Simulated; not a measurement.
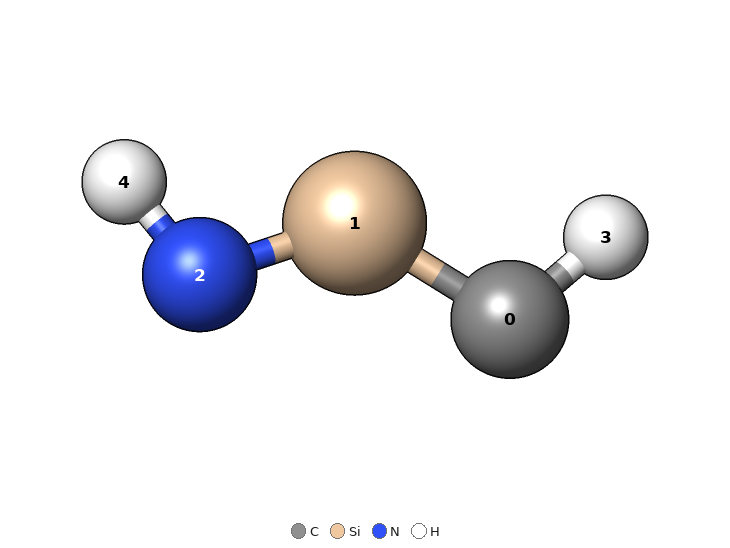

The structure as it stands in the input. Atoms are numbered from 0, in the order of the input.

Input:

```yaml
crystal:
  periodic: [false, false, false]
  atoms:
    - {symbol: C, position_ang: [-1.051191, -0.334838, -0.400339]}
    - {symbol: Si, position_ang: [0.055868, 0.166481, 0.001498]}
    - {symbol: N, position_ang: [0.983354, -0.382222, 0.467410]}
    - {symbol: H, position_ang: [-1.564666, 0.362490, -0.710762]}
    - {symbol: H, position_ang: [1.576635, 0.188089, 0.642194]}
basis:
  gaussian: {orbitals: def2-SVP}
magnetization: {spin_polarized: true, initial_magnetization: 1}
hamiltonian: {xc: pbe, dispersion: d4}
relax: {f_tol: 0.03, max_steps: 250}
```

Command:

```sh
dft run in.yaml --threads 2 --pin off --events-out ev --progress --plain --max-ram 4352MiB
```

Result (its end):

```
mean field -10420.95154514 eV, -382.9629057094 hartree, gradient 2.4e-5 eV, S^2 0.777489; 6 other end points of the search recorded, 0 dependent functions left out
the calculation of the forces begins
reference -10420.95157198 eV, -382.9629066954 hartree; 15, 14 occupied and 41, 42 virtual orbitals, 642 factors
Total energy: -10421.03568145 eV, -382.9659976615 hartree
Atom 0 at    -1.475521    -0.284623    -0.585432 Å, force    -0.002756     0.006069    -0.003370 eV/Å
Atom 1 at     0.082196     0.211271     0.006463 Å, force     0.001505     0.003392     0.000137 eV/Å
Atom 2 at     1.427159    -0.426148     0.661043 Å, force     0.000578    -0.003927     0.002131 eV/Å
Atom 3 at    -2.272402     0.354888    -1.010218 Å, force     0.003746    -0.006298     0.003353 eV/Å
Atom 4 at     2.238568     0.144611     0.928144 Å, force    -0.003072     0.000764    -0.002251 eV/Å
Dipole moment:     0.091772     0.504164    -0.029150 e Å
```

The run behind this (5 atoms in its input) took 12 s (wall time) on 2 threads of Arm Neoverse V1. The host was shared, so the time is rough. The program was a development build.
